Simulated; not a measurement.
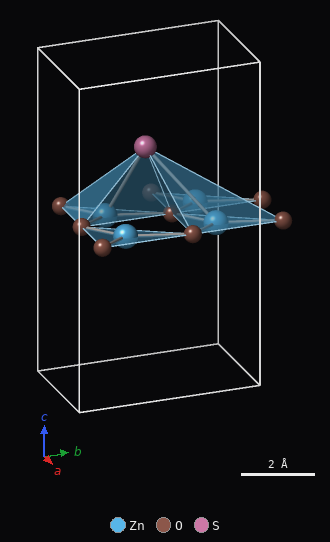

Fig. 1: The input geometry (polyhedral view of the cell of the calculation, with the vacuum cut short, seen slightly off an axis; polyhedra are completed across the faces of the cell).

Zn₄SO₄: geometry relaxation (part 1 of 3)

System: Zn₄SO₄ (slab, 9 atoms in the cell).
Method: DFT PBE+D3(BJ), scalar-relativistic, plane waves, PAW, PAW set soft_1, spin-polarised.

The input holds or restrains some coordinates. Figures and captions count atoms from 1; the log counts them from 0 in places.

## Input file
```yaml
crystal:
  lattice:
    - [6.5437015312, 0.0, 0.0]
    - [-3.2718507656, 5.6670117608, 0.0]
    - [0.0, 0.0, 15.5]
  atoms:
    - { symbol: Zn, position: [0.1666666667, 0.3333333333, 0.2580645161] }
    - { symbol: Zn, position: [0.1666666667, 0.8333333333, 0.2580645161] }
    - { symbol: Zn, position: [0.6666666667, 0.3333333333, 0.2580645161] }
    - { symbol: Zn, position: [0.6666666667, 0.8333333333, 0.2580645161] }
    - { symbol: O, position: [0.3333333333, 0.1666666667, 0.2580645161] }
    - { symbol: O, position: [0.3333333333, 0.6666666667, 0.2580645161] }
    - { symbol: O, position: [0.8333333333, 0.1666666667, 0.2580645161] }
    - { symbol: O, position: [0.8333333333, 0.6666666667, 0.2580645161] }
    - { symbol: S, position: [0.4166666667, 0.5, 0.3935075233], spin: 2.0 }
basis:
  ecutwfc: 420
kpoints:
  mp_grid: { grid: [6, 6, 1] }
hamiltonian:
  xc: pbe
  pseudopotentials: { kind: paw, paw: { folder: soft_1 } }
  dispersion: d3bj
scf:
  occupations: { method: gaussian, width: 0.05 }
output:
  forces: true
  eigenvalues: true
  populations: true
magnetization:
  spin_polarized: true
relax:
  adjacent_minimum: "off"
  f_tol: 0.025
  max_steps: 16
  constraints: [{ sites: [0, 1, 2, 3, 4, 5, 6, 7] }, { sites: [8], fix: xy }]
efield:
  axis: 3
  dipole_correction: true
  ramp_width: 0.04
```

Machine: 4 threads of Intel Xeon @ 2.50GHz (Skylake/Cascade Lake), 189 GiB of memory available, shared host.

Launch command:
```bash
dft run input.yaml --threads 4 --pin off --max-ram 12288MiB --backend cpu --events-out ev --progress --plain --runs-dir out
```

## Log
```
Engine: dft, x86_64-unknown-linux-gnu
Pseudopotentials: kind: paw
Pseudopotential: Zn, paw, valence charge 12, recommended cutoff 420 eV (normal), [file]
Pseudopotential: O, paw, valence charge 6, recommended cutoff 420 eV (normal), [file]
Pseudopotential: S, paw, valence charge 6, recommended cutoff 420 eV (normal), [file]
Functional definition: PBE
  parameter kappa = 0.804
  parameter beta = 0.06672455060314922
  exchange = pbe_x(kappa = kappa, mu = beta*pi^2/3)
  correlation = pbe_c(beta = beta)
Crystal: 9 atoms, lattice volume = 574.790 Å³
Basis set: ecut = 420 eV, 11127 PW (Γ), exchange–correlation on 90×90×216 points (8 copies of the dense FFT grid, shifted against one another)
Bands: 49, of which v1, the nominal top of the filled ones, is band 39 counted from 1 (38 counted from 0)
Symmetry: 1 space group operations
k-points: 20 of 36 (time reversal used)
Non-local potential: Zn, projectors of the file, l = 0: 2, l = 1: 2, l = 2: 3, l = 3: 1
Non-local potential: O, projectors of the file, l = 0: 2, l = 1: 2, l = 2: 1
Non-local potential: S, projectors of the file, l = 0: 2, l = 1: 2, l = 2: 1
PAW form: soft (Blöchl's): semilocal exchange-correlation on the pseudo side does not see the compensation charge
PAW one-centre angular grid: Zn, 590 points (default); XC on 64 Gauss nodes
PAW one-centre angular grid: O, 110 points (default); XC on 64 Gauss nodes
PAW one-centre angular grid: S, 110 points (default); XC on 64 Gauss nodes
Initial density: superposition of atomic densities (neutral atoms: chi_scale 0, normalization atom)
Starting moments: Σ|m| = 2 μB on 1 of 9 sites
Initial wavefunctions: pseudopotential atomic-orbital guess
Functional: x = pbe(κ = 0.804, μ = 0.2195149727645171), c = pbe(β = 0.06672455060314922)
SCF iter   1: F=—  HF=-16453.758481 eV  |F-HF|=—  |Δ(HF+E_count)|=         —  Δρ=3.52e-2 (↑3.52e-2 ↓3.38e-2)  dr2=3.07e1  dr2_m=9.77e-2  M=2.000 μB ∫|m|=2.022 μB  β_m=0.30  ethr=3.10e-3  p=-0.000 e·Å  D=-6.09e-6 V/Å  ΔV_dip=0.00 eV  dr2_dipole=4.05e-3  V_vac-E_F(+/−)=6.50/6.50 eV  ⟨swp⟩=9.1  Hψ=10076  notcnv=0  defer=12
efield: sawtooth ramp at fractional position 0.8058 (placed from the atoms, in the widest stretch of the axis that holds none; the zero of the levels goes with the place), width 0.0400; the density the first Hamiltonian is built on has a dipole p = -0.000 e·Å; the dipole correction subtracts the counter field D = -6.09e-6 V/Å, which shifts the + side's vacuum level by +0.00 eV against the − side's; the planar-averaged density in the ramp window peaks in size at 6.0e-6 e/Å³
preconditioner: auto → LDOS  [metal: Δε(μ)=0.014 eV  Ē_g=11.227 eV  σ=0.050 eV  W_gap=0.16  n_scr=56 (ndim 8)  ℏωp=13.7 eV  f_vac=0.694  D(μ)=7.43/eV (n_scr^D=36)]
spin=Collinear: LDOS preconditioning applied to the charge; magnetization (m = ρ↑ − ρ↓) channel mixes plain (no charge-response kernel on spin).
SCF iter   2: F=—  HF=-16447.896435 eV  |F-HF|=—  |Δ(HF+E_count)|=    5.86e0  Δρ=1.86e-2 (↑1.86e-2 ↓1.70e-2)  dr2=8.99e0  dr2_m=7.47e-2  M=2.000 μB ∫|m|=2.029 μB  β_m=0.30  ethr=3.10e-3  p=-0.243 e·Å  D=-7.66e-2 V/Å  ΔV_dip=1.19 eV  dr2_dipole=5.04e-2  V_vac-E_F(+/−)=6.42/5.23 eV  ⟨swp⟩=3.5  Hψ=4331  notcnv=0  defer=142  κ⁻¹=1.0e0(r=1)
SCF iter   3: F=—  HF=-16445.947760 eV  |F-HF|=—  |Δ(HF+E_count)|=    1.95e0  Δρ=9.35e-3 (↑9.35e-3 ↓8.52e-3)  dr2=1.29e0  dr2_m=6.41e-2  M=2.000 μB ∫|m|=2.037 μB  β_m=0.30  ethr=3.10e-3  p=-0.380 e·Å  D=-1.20e-1 V/Å  ΔV_dip=1.85 eV  dr2_dipole=6.97e-2  V_vac-E_F(+/−)=6.20/4.35 eV  ⟨swp⟩=3.3  Hψ=4303  notcnv=0  defer=154  κ⁻¹=2.2e-2(r=2)
SCF iter   4: F=—  HF=-16445.792870 eV  |F-HF|=—  |Δ(HF+E_count)|=   1.55e-1  Δρ=5.17e-3 (↑5.17e-3 ↓4.57e-3)  dr2=2.55e-1  dr2_m=6.22e-2  M=2.000 μB ∫|m|=2.046 μB  β_m=0.30  ethr=1.65e-3  p=-0.268 e·Å  D=-8.42e-2 V/Å  ΔV_dip=1.31 eV  dr2_dipole=5.55e-3  V_vac-E_F(+/−)=6.03/4.72 eV  ⟨swp⟩=3.0  Hψ=4023  notcnv=0  defer=157  κ⁻¹=2.6e-3(r=3)
SCF iter   5: F=—  HF=-16445.803440 eV  |F-HF|=—  |Δ(HF+E_count)|=   1.06e-2  Δρ=3.72e-3 (↑3.14e-3 ↓3.72e-3)  dr2=5.04e-2  dr2_m=4.52e-2  M=2.000 μB ∫|m|=2.054 μB  β_m=0.30  ethr=3.27e-4  p=-0.267 e·Å  D=-8.42e-2 V/Å  ΔV_dip=1.30 eV  dr2_dipole=2.59e-3  V_vac-E_F(+/−)=5.93/4.63 eV  ⟨swp⟩=2.8  Hψ=3538  notcnv=0  defer=157  κ⁻¹=2.2e-3(r=4)
SCF iter   6: F=—  HF=-16445.844508 eV  |F-HF|=—  |Δ(HF+E_count)|=   4.11e-2  Δρ=2.51e-3 (↑2.51e-3 ↓2.37e-3)  dr2=7.17e-3  dr2_m=2.89e-2  M=2.000 μB ∫|m|=2.060 μB  β_m=0.30  ethr=6.46e-5  p=-0.229 e·Å  D=-7.21e-2 V/Å  ΔV_dip=1.12 eV  dr2_dipole=2.86e-4  V_vac-E_F(+/−)=5.86/4.75 eV  ⟨swp⟩=2.7  Hψ=3981  notcnv=0  defer=175  κ⁻¹=1.5e-4(r=5)
SCF iter   7: F=—  HF=-16445.862886 eV  |F-HF|=—  |Δ(HF+E_count)|=   1.84e-2  Δρ=2.07e-3 (↑1.78e-3 ↓2.07e-3)  dr2=3.71e-3  dr2_m=1.89e-2  M=2.000 μB ∫|m|=2.066 μB  β_m=0.30  ethr=9.20e-6  p=-0.214 e·Å  D=-6.75e-2 V/Å  ΔV_dip=1.05 eV  dr2_dipole=6.30e-6  V_vac-E_F(+/−)=5.82/4.77 eV  ⟨swp⟩=2.5  Hψ=3567  notcnv=0  defer=175  κ⁻¹=7.6e-5(r=6)
SCF iter   8: F=—  HF=-16445.870856 eV  |F-HF|=—  |Δ(HF+E_count)|=   7.97e-3  Δρ=1.58e-3 (↑1.34e-3 ↓1.58e-3)  dr2=9.27e-4  dr2_m=1.12e-2  M=2.000 μB ∫|m|=2.072 μB  β_m=0.30  ethr=4.76e-6  p=-0.210 e·Å  D=-6.61e-2 V/Å  ΔV_dip=1.02 eV  dr2_dipole=2.66e-5  V_vac-E_F(+/−)=5.82/4.80 eV  ⟨swp⟩=2.0  Hψ=3577  notcnv=0  defer=175  κ⁻¹=5.0e-6(r=7)
SCF iter   9: F=—  HF=-16445.875460 eV  |F-HF|=—  |Δ(HF+E_count)|=   4.60e-3  Δρ=1.28e-3 (↑1.01e-3 ↓1.28e-3)  dr2=1.08e-3  dr2_m=6.81e-3  M=2.000 μB ∫|m|=2.077 μB  β_m=1.20  ethr=1.19e-6  p=-0.209 e·Å  D=-6.59e-2 V/Å  ΔV_dip=1.02 eV  dr2_dipole=5.38e-5  V_vac-E_F(+/−)=5.83/4.80 eV  ⟨swp⟩=2.0  Hψ=3346  notcnv=0  defer=175
Mixer restart at iter 9: flushing history
spin-set hold released at iteration 9 (site moments contracting): the magnetisation degrees of freedom join the quasi-Newton model from the next iteration; the mixer history was flushed
SCF iter  10: F=—  HF=-16445.881005 eV  |F-HF|=—  |Δ(HF+E_count)|=   5.55e-3  Δρ=3.75e-4 (↑1.45e-4 ↓3.75e-4)  dr2=2.17e-3  dr2_m=1.21e-4  M=2.000 μB ∫|m|=2.090 μB  β_m=0.32  ethr=1.19e-6  p=-0.209 e·Å  D=-6.59e-2 V/Å  ΔV_dip=1.02 eV  dr2_dipole=1.44e-4  V_vac-E_F(+/−)=5.84/4.82 eV  ⟨swp⟩=3.0  Hψ=4799  notcnv=0  defer=175
density mixer auto → msr1: a metal under ldos (density of states about μ 0.59 of a free-electron gas's, 56 screened modes)
SCF iter  11: F=—  HF=-16445.881411 eV  |F-HF|=—  |Δ(HF+E_count)|=   4.06e-4  Δρ=2.39e-4 (↑1.15e-4 ↓2.39e-4)  dr2=9.79e-4  dr2_m=6.50e-5  M=2.000 μB ∫|m|=2.091 μB  β_m=0.63  ethr=1.19e-6  p=-0.211 e·Å  D=-6.65e-2 V/Å  ΔV_dip=1.03 eV  dr2_dipole=7.08e-5  V_vac-E_F(+/−)=5.84/4.81 eV  ⟨swp⟩=1.5  Hψ=2557  notcnv=0  defer=175
SCF iter  12: F=—  HF=-16445.881863 eV  |F-HF|=—  |Δ(HF+E_count)|=   4.52e-4  Δρ=6.02e-5 (↑4.27e-5 ↓6.02e-5)  dr2=7.16e-5  dr2_m=6.00e-6  M=2.000 μB ∫|m|=2.094 μB  β_m=0.67  ethr=1.19e-6  p=-0.214 e·Å  D=-6.73e-2 V/Å  ΔV_dip=1.04 eV  dr2_dipole=5.86e-6  V_vac-E_F(+/−)=5.84/4.80 eV  ⟨swp⟩=2.0  Hψ=3408  notcnv=0  defer=175
SCF iter  13: F=—  HF=-16445.881877 eV  |F-HF|=—  |Δ(HF+E_count)|=   1.40e-5  Δρ=2.74e-5 (↑2.36e-5 ↓2.74e-5)  dr2=8.34e-6  dr2_m=1.53e-6  M=2.000 μB ∫|m|=2.095 μB  β_m=0.71  ethr=2.00e-8  p=-0.215 e·Å  D=-6.76e-2 V/Å  ΔV_dip=1.05 eV  dr2_dipole=7.98e-8  V_vac-E_F(+/−)=5.84/4.79 eV  ⟨swp⟩=14.8  Hψ=12075  notcnv=0
SCF iter  14: F=—  HF=-16445.881884 eV  |F-HF|=—  |Δ(HF+E_count)|=   7.48e-6  Δρ=1.71e-5 (↑1.10e-5 ↓1.71e-5)  dr2=1.85e-6  dr2_m=4.15e-7  M=2.000 μB ∫|m|=2.095 μB  β_m=0.73  ethr=1.07e-8  p=-0.215 e·Å  D=-6.76e-2 V/Å  ΔV_dip=1.05 eV  dr2_dipole=8.69e-9  V_vac-E_F(+/−)=5.84/4.79 eV  ⟨swp⟩=9.7  Hψ=8857  notcnv=0
SCF iter  15: F=-16445.881886 eV  HF=-16445.881886 eV  |F-HF|=1.24e-7  |Δ(HF+E_count)|=   2.01e-6  Δρ=1.09e-5 (↑7.29e-6 ↓1.09e-5)  dr2=7.83e-7  dr2_m=1.93e-7  M=2.000 μB ∫|m|=2.095 μB  ethr=2.37e-9  p=-0.215 e·Å  D=-6.76e-2 V/Å  ΔV_dip=1.05 eV  dr2_dipole=1.20e-8  V_vac-E_F(+/−)=5.84/4.79 eV  ⟨swp⟩=8.4  Hψ=7540  notcnv=0
SCF 1 converged in 15 iterations: F = -16445.881886 eV  dr2 = 7.83e-7
  greatest PAW one-centre occupation: 0.989 electrons in one spin orbital (limit 2), on the Zn atom at site 1 (counted from 0), in its partial waves of l = 2
relax step   1: F+E_penalty+E_count = -16445.88188634 eV  Δ(F+E_penalty+E_count) = +0.000e0 eV  max|allowed force component| = 3.679e-1 eV/Å  Δτ_max = 0.0000 Å  (15 SCF iters, dr2 threshold 1.56e-5 eV, accepted)
Initial density: handed on by an earlier stage of this run
Starting moments: Σ|m| = 2 μB on 1 of 9 sites; this step starts from the density that it was given
Initial wavefunctions: those handed on with the density
iter 1 solved again at ethr=8.41e-6 eV; its pass at ethr=3.10e-3 eV (dr2=6.56e-3 eV) is discarded
```

The PBE+D3(BJ) relaxation behind this (9 atoms in its input) took 3.7 min (wall time) on 4 threads of Intel Xeon at 2.5 GHz (Skylake/Cascade Lake). The machine was shared, and the program was a development build.
